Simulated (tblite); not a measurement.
## Run report: C6H8GeN, geometry relaxation (part 2 of 2)

The same run, continued: C6H8GeN, multiplicity 2; GFN2-xTB geometry optimisation, gas phase (tblite 0.8.0). It belongs to a series of runs on one base structure; here: H removed from sp2 C.

Geometry of the input (Å):
```
C  3.0271  0.5325  0.7447
N  2.0559  0.6717  -0.1212
C  1.4758  -0.5434  -0.5723
C  0.2130  -0.8804  -0.2672
C  -0.5482  -2.0555  -0.6217
C  -1.6315  -1.7403  0.0037
Ge -1.1212  -0.0863  0.7658
C  -2.0520  1.4431  0.0522
H  3.3755  -0.4240  1.1091
H  3.4737  1.4681  1.1088
H  2.0612  -1.1865  -1.2071
H  -2.5922  -2.3014  0.0797
H  -0.9553  -0.0706  2.3151
H  -2.6109  1.8918  0.9138
H  -1.3566  2.1862  -0.3753
H  -2.8219  1.1038  -0.6720
```

### Trajectory as extended XYZ, continued
```
16
Properties=species:S:1:pos:R:3:forces:R:3 step=68 energy=-586.47588
C     3.2295    0.6589    0.4940   -0.0210  -0.0010  -0.0290
N     1.9998    0.3750    0.4469   -0.0320  -0.0170   0.0150
C     1.5486   -0.7638   -0.1741    0.0050   0.0070  -0.0210
C     0.2381   -1.0063   -0.1022    0.0320  -0.0190  -0.0240
C    -0.6376   -2.0426   -0.5326    0.0240  -0.0120   0.0510
C    -1.8782   -1.8692   -0.1074    0.0130   0.0230   0.0240
Ge   -1.3273   -0.1232    0.7970   -0.0660  -0.0260   0.0090
C    -2.1207    1.5857    0.0846    0.0130   0.0140   0.0040
H     4.0246    0.0462    0.0560   -0.0150   0.0020   0.0130
H     3.5191    1.5675    0.9987    0.0520   0.0050  -0.0030
H     2.2546   -1.4227   -0.6897   -0.0360   0.0460   0.0170
H    -2.7393   -2.4956   -0.2441   -0.0170  -0.0040  -0.0270
H    -1.3287   -0.1800    2.3547    0.0310  -0.0220  -0.0030
H    -2.8989    1.9268    0.7607   -0.0040  -0.0100  -0.0390
H    -1.3489    2.3444    0.0130    0.0100  -0.0010   0.0110
H    -2.5422    1.4078   -0.8994    0.0100   0.0150   0.0030
16
Properties=species:S:1:pos:R:3:forces:R:3 step=78 energy=-586.48324
C     3.2303    0.6749    0.4595    0.0090   0.0100  -0.0070
N     2.0022    0.3823    0.4882   -0.0530   0.0030   0.0050
C     1.5344   -0.7540   -0.1256   -0.0060  -0.0060  -0.0060
C     0.2279   -1.0113   -0.0354    0.0290   0.0030  -0.0010
C    -0.6338   -2.0508   -0.4894    0.0100   0.0060  -0.0050
C    -1.8908   -1.8697   -0.1193   -0.0060   0.0230   0.0220
Ge   -1.3652   -0.1424    0.8264    0.0030  -0.0330  -0.0090
C    -2.1018    1.5804    0.0856    0.0220  -0.0150  -0.0010
H     3.9954    0.0751   -0.0426    0.0150  -0.0340  -0.0100
H     3.5601    1.5728    0.9585   -0.0090   0.0190   0.0060
H     2.2348   -1.4060   -0.6554   -0.0140   0.0030  -0.0090
H    -2.7582   -2.4714   -0.3177    0.0180  -0.0190   0.0110
H    -1.3435   -0.2254    2.3796   -0.0220   0.0000   0.0090
H    -2.9298    1.9218    0.6986    0.0030  -0.0020  -0.0180
H    -1.3220    2.3341    0.0720   -0.0040   0.0020   0.0170
H    -2.4474    1.3986   -0.9270    0.0060   0.0400  -0.0060
16
Properties=species:S:1:pos:R:3:forces:R:3 step=88 energy=-586.48693
C     3.2241    0.6829    0.4403    0.0760  -0.0210   0.0350
N     1.9960    0.3951    0.4911   -0.0590  -0.0080  -0.0310
C     1.5244   -0.7445   -0.1125   -0.0180   0.0210  -0.0430
C     0.2201   -1.0057   -0.0169   -0.0280   0.0020   0.0050
C    -0.6294   -2.0502   -0.4788   -0.0120  -0.0390   0.0100
C    -1.8898   -1.8866   -0.1117    0.0000   0.0030  -0.0270
Ge   -1.3906   -0.1532    0.8313    0.0230  -0.0540   0.0030
C    -2.0826    1.5847    0.0840    0.0160  -0.0420   0.0200
H     3.9782    0.0617   -0.0570   -0.0100   0.0450   0.0050
H     3.5631    1.5852    0.9257    0.0120   0.0030  -0.0130
H     2.2169   -1.3903   -0.6598    0.0130  -0.0080   0.0210
H    -2.7446   -2.5035   -0.3177   -0.0010   0.0010   0.0170
H    -1.3870   -0.2412    2.3864   -0.0140   0.0140  -0.0040
H    -2.9426    1.9111    0.6598    0.0140   0.0330  -0.0190
H    -1.2910    2.3245    0.1442   -0.0520   0.0240  -0.0060
H    -2.3726    1.4390   -0.9524    0.0400   0.0260   0.0270
16
Properties=species:S:1:pos:R:3:forces:R:3 step=98 energy=-586.49142
C     3.2154    0.6958    0.4126    0.0170   0.0090   0.0120
N     1.9868    0.4101    0.4823   -0.0130  -0.0100  -0.0040
C     1.5082   -0.7334   -0.1090    0.0050   0.0010  -0.0020
C     0.2101   -1.0151    0.0137   -0.0140   0.0030   0.0010
C    -0.6237   -2.0748   -0.4448   -0.0020  -0.0080  -0.0060
C    -1.8926   -1.9126   -0.1107   -0.0050   0.0010   0.0130
Ge   -1.4191   -0.1733    0.8392    0.0130   0.0090  -0.0080
C    -2.0467    1.5906    0.0944    0.0060  -0.0040   0.0010
H     3.9604    0.0811   -0.1042   -0.0050  -0.0010   0.0020
H     3.5683    1.5957    0.8926   -0.0220   0.0090  -0.0070
H     2.1987   -1.3796   -0.6581    0.0100  -0.0130   0.0000
H    -2.7395   -2.5388   -0.3189   -0.0100   0.0070  -0.0060
H    -1.4746   -0.2601    2.3932    0.0200   0.0010  -0.0060
H    -2.9593    1.9055    0.5894   -0.0070  -0.0030   0.0010
H    -1.2708    2.3320    0.2545   -0.0070  -0.0010   0.0110
H    -2.2294    1.4859   -0.9701    0.0130   0.0010  -0.0050
16
Properties=species:S:1:pos:R:3:forces:R:3 step=107 energy=-586.49541
C     3.1817    0.7192    0.3867   -0.0230  -0.0160   0.0100
N     1.9567    0.4156    0.4488   -0.0120  -0.0090   0.0010
C     1.4978   -0.7508   -0.1126   -0.0230  -0.0190  -0.0010
C     0.2011   -1.0407    0.0148    0.0140  -0.0100   0.0180
C    -0.6349   -2.1064   -0.4272   -0.0330   0.0120   0.0040
C    -1.9048   -1.9330   -0.1010    0.0080   0.0310  -0.0100
Ge   -1.4238   -0.1863    0.8353    0.0110   0.0080   0.0000
C    -2.0066    1.5977    0.1060   -0.0210  -0.0020   0.0260
H     3.9456    0.0983   -0.0938   -0.0080   0.0130  -0.0010
H     3.5064    1.6439    0.8379    0.0090   0.0100  -0.0010
H     2.1988   -1.4019   -0.6425    0.0000  -0.0040  -0.0060
H    -2.7632   -2.5431   -0.3124    0.0340  -0.0120   0.0060
H    -1.4622   -0.2655    2.3901    0.0130  -0.0060  -0.0150
H    -2.9848    1.8749    0.4863   -0.0020  -0.0340   0.0000
H    -1.2776    2.3377    0.4166    0.0220   0.0300  -0.0180
H    -2.0379    1.5494   -0.9769    0.0120   0.0090  -0.0140
16
Properties=species:S:1:pos:R:3:forces:R:3 step=117 energy=-586.49712
C     3.1653    0.7232    0.3908   -0.0080  -0.0030   0.0000
N     1.9441    0.4029    0.4398    0.0180  -0.0070   0.0110
C     1.5029   -0.7712   -0.1207   -0.0010   0.0040  -0.0040
C     0.2071   -1.0615    0.0059   -0.0180   0.0070   0.0050
C    -0.6457   -2.1163   -0.4264    0.0080   0.0000  -0.0100
C    -1.9116   -1.9183   -0.0983    0.0050  -0.0030   0.0130
Ge   -1.3974   -0.1779    0.8310    0.0020   0.0030  -0.0060
C    -1.9991    1.6021    0.1074   -0.0020  -0.0030  -0.0020
H     3.9438    0.1125   -0.0790   -0.0100   0.0040  -0.0030
H     3.4735    1.6552    0.8399   -0.0060  -0.0060  -0.0020
H     2.2106   -1.4181   -0.6459    0.0040  -0.0020  -0.0010
H    -2.7738   -2.5259   -0.3011    0.0050   0.0050   0.0020
H    -1.4281   -0.2641    2.3833    0.0010  -0.0020  -0.0010
H    -2.9895    1.8456    0.4783    0.0000  -0.0010  -0.0030
H    -1.2932    2.3611    0.4277   -0.0020   0.0000  -0.0020
H    -2.0166    1.5597   -0.9767    0.0030   0.0040   0.0020
16
Properties=species:S:1:pos:R:3:forces:R:3 step=127 energy=-586.49743
C     3.1603    0.7274    0.3823    0.0000   0.0010   0.0000
N     1.9440    0.3936    0.4538    0.0030   0.0010   0.0060
C     1.5030   -0.7786   -0.1103    0.0010   0.0030  -0.0010
C     0.2068   -1.0676    0.0156   -0.0030   0.0050  -0.0030
C    -0.6474   -2.1182   -0.4234    0.0040  -0.0060   0.0010
C    -1.9133   -1.9169   -0.0966   -0.0040   0.0080  -0.0020
Ge   -1.3975   -0.1793    0.8347    0.0030   0.0050  -0.0010
C    -1.9904    1.6027    0.1077    0.0000   0.0000   0.0010
H     3.9340    0.1310   -0.1125   -0.0010   0.0000  -0.0010
H     3.4676    1.6579    0.8346    0.0000  -0.0030   0.0010
H     2.2108   -1.4236   -0.6378   -0.0010  -0.0020  -0.0020
H    -2.7776   -2.5189   -0.3050   -0.0030  -0.0070   0.0000
H    -1.4390   -0.2714    2.3859    0.0020   0.0040   0.0020
H    -2.9928    1.8372    0.4508   -0.0030  -0.0020   0.0000
H    -1.3001    2.3654    0.4529    0.0010  -0.0060   0.0010
H    -1.9760    1.5683   -0.9766    0.0010  -0.0010  -0.0010
```

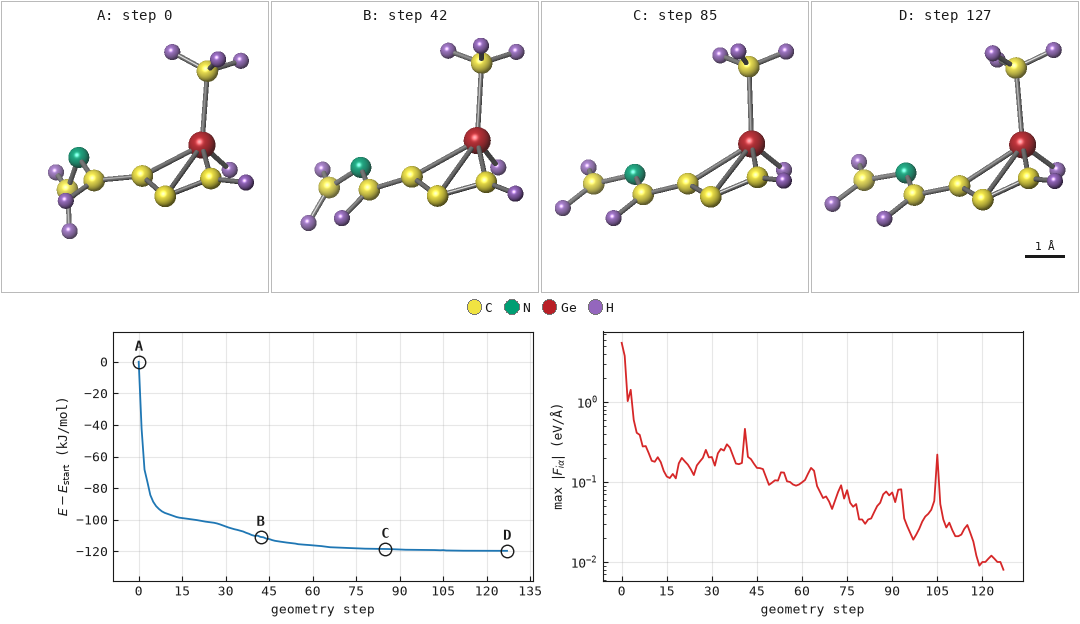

**Figure 1.** Frames of the relaxation (ball-and-stick view, seen at a tilt) above the curves, on which the letters mark them (steps are counted from 0).

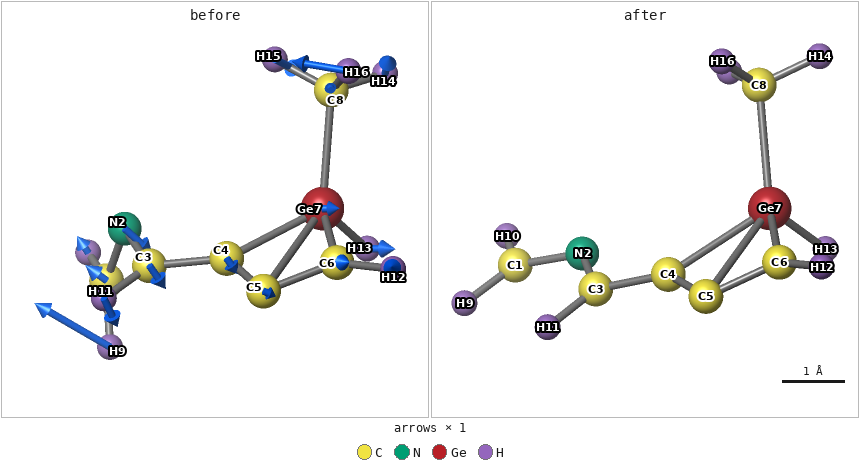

**Figure 2.** Before (left) and after (right) the relaxation, at one scale (ball-and-stick view, seen at a tilt). The blue arrows give the displacements, at true length. The largest move after the best rigid fit is that of H9, 1.47 Å. By element the largest moves are H 1.47 Å, N 0.64 Å, C 0.51 Å, Ge 0.30 Å. Among the contacts that change: C6–Ge7 1.891 → 2.038 Å, C4–Ge7 1.865 → 2.008 Å, Ge7–C8 1.927 → 2.014 Å, N2–C3 1.420 → 1.374 Å. Among the angles that change: C4–C5–C6 97.2° → 112.7°, C5–C6–Ge7 100.5° → 90.0°, Ge7–C6–H12 130.2° → 140.4°. The energy falls by 119.7 kJ/mol in 127 geometry steps. The largest force component goes from 5.5 to 0.008 eV/Å. (Atoms are counted from 1 in the order of the input.)

### Summary

```json
{"quantity": "outcome", "value": "converged"}
{"quantity": "total energy", "value": "−586.4974 eV"}
{"quantity": "wall time", "value": "0.76 s"}
{"quantity": "peak memory", "value": "0.18 GiB"}
```

Hardware: one thread of Arm Neoverse V2. The host was shared with other jobs.
